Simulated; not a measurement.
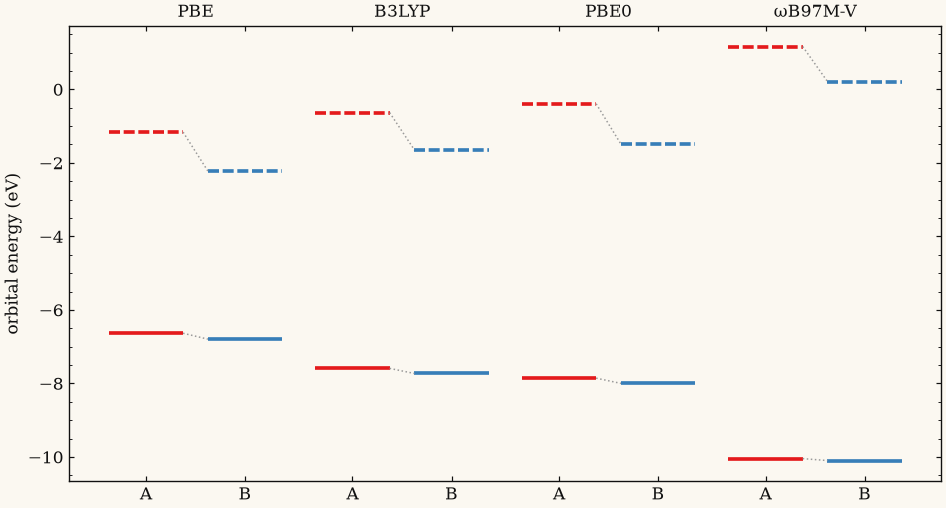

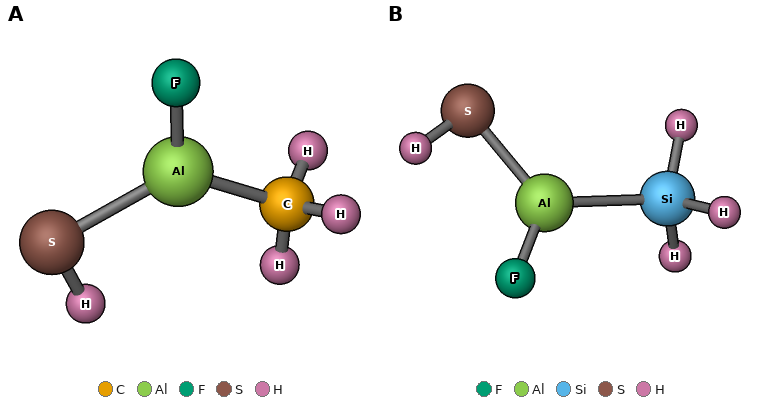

One change: A, CH₄AlFS (SMILES [CH3][Al]([F])[SH]), becomes B, AlSiH₄SF (SMILES [F][Al]([SiH3])[SH]). CH₃ on Al is replaced by SiH₃. HOMO (solid) and LUMO (dashed) computed in def2-TZVPP at PBE0-D4/def2-TZVP geometries, both minima by their frequencies, gas phase. Empty levels above zero depend strongly on the basis.

### What does the change do to HOMO and LUMO?

PBE: the HOMO falls by 0.16 eV, the LUMO falls by 1.06 eV, and the separation goes from 5.47 to 4.57 eV. B3LYP: the HOMO falls by 0.14 eV, the LUMO falls by 1.01 eV, and the separation goes from 6.96 to 6.08 eV. PBE0: the HOMO falls by 0.14 eV, the LUMO falls by 1.10 eV, and the separation goes from 7.46 to 6.51 eV. ωB97M-V: the HOMO falls by 0.05 eV, the LUMO falls by 0.95 eV, and the separation goes from 11.21 to 10.31 eV.

### Do the functionals agree on the effect?

They agree on the direction for both levels; the HOMO shift lies between −0.16 and −0.05 eV and the LUMO shift between −1.10 and −0.95 eV, while the separations themselves differ by up to 5.7 eV between functionals.
